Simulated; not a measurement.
## What a change does: single-point calculation on Nb

System: Nb (1 atom in the cell).
Method of the first run: DFT LDA, scalar-relativistic, plane waves, PAW, no spin polarisation.

Text and figures count atoms from 1; the logs count them from 0 in places.

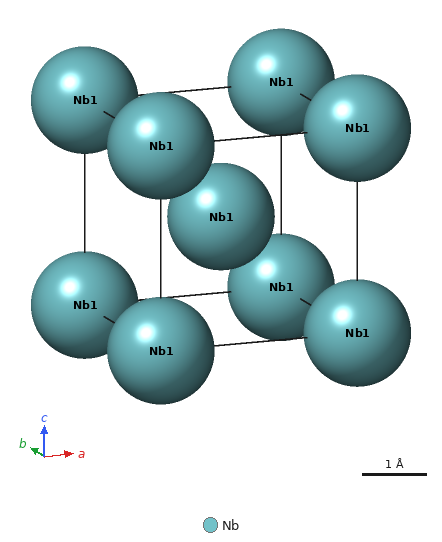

The structure as given in the input (spheres-only view of the cell 2 times as large as that of the calculation, set on its symmetry axes, seen slightly off an axis; atoms are numbered from 1 in the order of the input).

**Input file, the first run**
```yaml
crystal:
  lattice:
    - [-1.65, 1.65, 1.65]
    - [1.65, -1.65, 1.65]
    - [1.65, 1.65, -1.65]
  atoms:
    - { symbol: Nb, position: [0.0, 0.0, 0.0] }
basis:
  ecutwfc: 600
  ecutrho_ratio: 5
kpoints:
  mp_grid: { grid: [18, 18, 18] }
hamiltonian:
  xc: lda
scf:
  occupations: { method: gaussian, width: 0.05 }
output:
  forces: true
  stress: true
  eigenvalues: true
```

Hardware: 4 threads of an x86-64 CPU, shared host.

**Output, shortened to warnings, some set-up lines, iterations and results (the first run)**
```
Basis set: ecut = 600 eV, 603 PW (Γ)
Symmetry: 48 space group operations
k-points: 195 of 5832
Initial density: superposition of atomic densities (neutral atoms: chi_scale 0, normalization atom), corrected by the library's trained network
[...]
SCF iter   1: F=—  HF=-4442.575501 eV  |F-HF|=—  |Δ(HF+E_count)|=         —  Δρ=6.41e-3  dr2=2.26e-3  ethr=1.77e-3  ⟨swp⟩=5.2  Hψ=13226  notcnv=0
SCF iter   2: F=—  HF=-4442.575007 eV  |F-HF|=—  |Δ(HF+E_count)|=   4.94e-4  Δρ=3.08e-3  dr2=4.07e-4  ethr=1.74e-5  ⟨swp⟩=1.5  Hψ=3949  notcnv=0  defer=1
SCF iter   3: F=—  HF=-4442.574926 eV  |F-HF|=—  |Δ(HF+E_count)|=   8.11e-5  Δρ=5.13e-4  dr2=2.58e-5  ethr=3.13e-6  ⟨swp⟩=2.2  Hψ=3241  notcnv=0  defer=1
SCF iter   4: F=—  HF=-4442.574919 eV  |F-HF|=—  |Δ(HF+E_count)|=   7.33e-6  Δρ=9.74e-5  dr2=7.19e-7  ethr=1.99e-7  ⟨swp⟩=2.7  Hψ=3025  notcnv=0  defer=1
SCF iter   5: F=—  HF=-4442.574919 eV  |F-HF|=—  |Δ(HF+E_count)|=   2.31e-8  Δρ=3.58e-5  dr2=1.19e-7  ethr=5.53e-9  ⟨swp⟩=2.0  Hψ=3309  notcnv=0  defer=1
SCF iter   6: F=-4442.574919 eV  HF=-4442.574919 eV  |F-HF|=5.87e-9  |Δ(HF+E_count)|=   5.32e-8  Δρ=8.93e-6  dr2=7.23e-9  ethr=7.69e-10  ⟨swp⟩=5.2  Hψ=7715  notcnv=0
SCF 1 converged in 6 iterations: F = -4442.574919 eV  dr2 = 7.23e-9
SCF converged after 6 iterations
Free energy (F): -4442.574919 eV
Harris-Foulkes:  -4442.574919 eV  (|F-HF|=5.87e-9)
Internal energy: -4442.573238 eV  (E = F + TS)
E sigma→0 (E₀):  -4442.574078 eV
Entropy (-TS):   -0.001680 eV (-1.680 meV/atom)
Fermi energy:    17.530510 eV
--- Per-component energies (eV) ---
  E_band       = -69.600985
  E_kinetic    = 395.448055
  E_local      = -697.243854  (includes V_loc(G=0)·N_el)
  E_nonlocal   = 124.602838
  E_hartree    = 215.706843
  E_xc         = -174.460792
  E_vxc        = -212.672799  (∫ρ·V_xc dr)
  E_paw        = -2965.200434  (= ΣΔE_a)
  E_vpaw       = -111.146980  (= ΣTr[D̂ρ^β])
  E_aug_tail   = 0.000001  (compensation charges beyond the density's cutoff)
  E_ewald      = -1341.851588
  E_core_change = 0.425694  (= ΣΔE_core)
  E_smearing   = -0.001680  (= −TS)
  E_closure    = 0.000000  (closes the sum)
  Σ components = -4442.574919   (vs F -4442.574919, Δ=0.00e0)
--- Forces (eV/Å), atoms counted from 1 ---
  atom   1  Nb     0.00000000    -0.00000000     0.00000000
  max |Σ_I F_I| component: 2.01e-30 eV/Å
--- Stress (GPa, compression-positive) ---
       -8.382912       0.000000      -0.000000
       -0.000000      -8.382912       0.000000
       -0.000000       0.000000      -8.382912
  P = ⅓ Tr σ = -8.3829 GPa (-83.829 kbar)
```

For the second run the input was changed thus:
```diff
-    - [-1.65, 1.65, 1.65]
-    - [1.65, -1.65, 1.65]
-    - [1.65, 1.65, -1.65]
+    - [-1.6237238895, 1.6237238895, 1.6237238895]
+    - [1.6237238895, -1.6237238895, 1.6237238895]
+    - [1.6237238895, 1.6237238895, -1.6237238895]
```

Predict how the results change.

With the same functional and potentials, the second run lies 22.8 meV per atom lower. The pressure goes from −8.38 to 0.05 GPa. The volume per atom goes from 17.97 to 17.12 Å³. The cell is scaled evenly with the atoms at fixed fractional positions, so −ΔP/Δ ln V estimates the bulk modulus midway between the two volumes: about 180 GPa. The number of SCF iterations is the same.

**Output, shortened to warnings, some set-up lines, iterations and results (the second run)**
```
Basis set: ecut = 600 eV, 603 PW (Γ)
Symmetry: 48 space group operations
k-points: 195 of 5832
Initial density: superposition of atomic densities (neutral atoms: chi_scale 0, normalization atom), corrected by the library's trained network
[...]
SCF iter   1: F=—  HF=-4442.598366 eV  |F-HF|=—  |Δ(HF+E_count)|=         —  Δρ=6.84e-3  dr2=2.52e-3  ethr=1.77e-3  ⟨swp⟩=5.2  Hψ=13153  notcnv=0
SCF iter   2: F=—  HF=-4442.597816 eV  |F-HF|=—  |Δ(HF+E_count)|=   5.50e-4  Δρ=3.24e-3  dr2=4.41e-4  ethr=1.94e-5  ⟨swp⟩=1.5  Hψ=3951  notcnv=0
SCF iter   3: F=—  HF=-4442.597726 eV  |F-HF|=—  |Δ(HF+E_count)|=   8.95e-5  Δρ=5.31e-4  dr2=2.45e-5  ethr=3.39e-6  ⟨swp⟩=2.0  Hψ=2972  notcnv=0
SCF iter   4: F=—  HF=-4442.597719 eV  |F-HF|=—  |Δ(HF+E_count)|=   7.69e-6  Δρ=9.94e-5  dr2=6.86e-7  ethr=1.89e-7  ⟨swp⟩=2.6  Hψ=3009  notcnv=0
SCF iter   5: F=-4442.597719 eV  HF=-4442.597719 eV  |F-HF|=7.39e-8  |Δ(HF+E_count)|=   1.72e-8  Δρ=3.17e-5  dr2=9.11e-8  ethr=5.28e-9  ⟨swp⟩=2.0  Hψ=3315  notcnv=0
SCF iter   6: F=-4442.597719 eV  HF=-4442.597719 eV  |F-HF|=3.94e-9  |Δ(HF+E_count)|=   4.12e-8  Δρ=7.42e-6  dr2=4.81e-9  ethr=7.01e-10  ⟨swp⟩=3.8  Hψ=8782  notcnv=0
SCF 1 converged in 6 iterations: F = -4442.597719 eV  dr2 = 4.81e-9
SCF converged after 6 iterations
Free energy (F): -4442.597719 eV
Harris-Foulkes:  -4442.597719 eV  (|F-HF|=3.94e-9)
Internal energy: -4442.596152 eV  (E = F + TS)
E sigma→0 (E₀):  -4442.596935 eV
Entropy (-TS):   -0.001567 eV (-1.567 meV/atom)
Fermi energy:    18.567974 eV
--- Per-component energies (eV) ---
  E_band       = -56.220658
  E_kinetic    = 397.531543
  E_local      = -668.996263  (includes V_loc(G=0)·N_el)
  E_nonlocal   = 124.892945
  E_hartree    = 207.716859
  E_xc         = -175.212967
  E_vxc        = -213.657983  (∫ρ·V_xc dr)
  E_paw        = -2965.387698  (= ΣΔE_a)
  E_vpaw       = -111.423044  (= ΣTr[D̂ρ^β])
  E_aug_tail   = 0.000001  (compensation charges beyond the density's cutoff)
  E_ewald      = -1363.566266
  E_core_change = 0.425694  (= ΣΔE_core)
  E_smearing   = -0.001567  (= −TS)
  E_closure    = 0.000000  (closes the sum)
  Σ components = -4442.597719   (vs F -4442.597719, Δ=0.00e0)
--- Forces (eV/Å), atoms counted from 1 ---
  atom   1  Nb     0.00000000    -0.00000000    -0.00000000
  max |Σ_I F_I| component: 1.84e-30 eV/Å
--- Stress (GPa, compression-positive) ---
        0.046366      -0.000000       0.000000
       -0.000000       0.046366       0.000000
        0.000000       0.000000       0.046366
  P = ⅓ Tr σ = 0.0464 GPa (0.464 kbar)
```

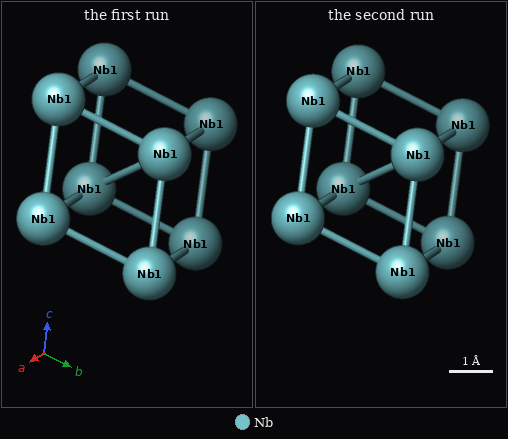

The two input geometries at one scale (ball-and-stick view of the cell of the calculation, seen slightly off an axis). The atoms keep their places relative to the cell (all moves are under 0.005 Å). Cell: a = b = c 2.858 → 2.812 Å (−1.6 %). Volume −4.7 %. Among the contacts that change: Nb1–Nb1 2.858 → 2.812 Å.

**The two runs side by side**

```csv
quantity,the first run,the second run
outcome,converged,converged
free energy per atom (eV),−4442.5749,−4442.5977
"energy per atom, smearing taken to zero (eV)",−4442.5741,−4442.5969
pressure (GPa),−8.38,0.05
volume per atom (Å³),17.97,17.12
largest force (eV/Å),0.000,0.000
SCF iterations,6,6
irreducible k-points,195,195
plane waves at Γ,603,603
wall time (shared host),0.52 s,0.54 s
```

For the first run: The cell is under a tension of 8.4 GPa at this level, so it is not at its equilibrium volume.
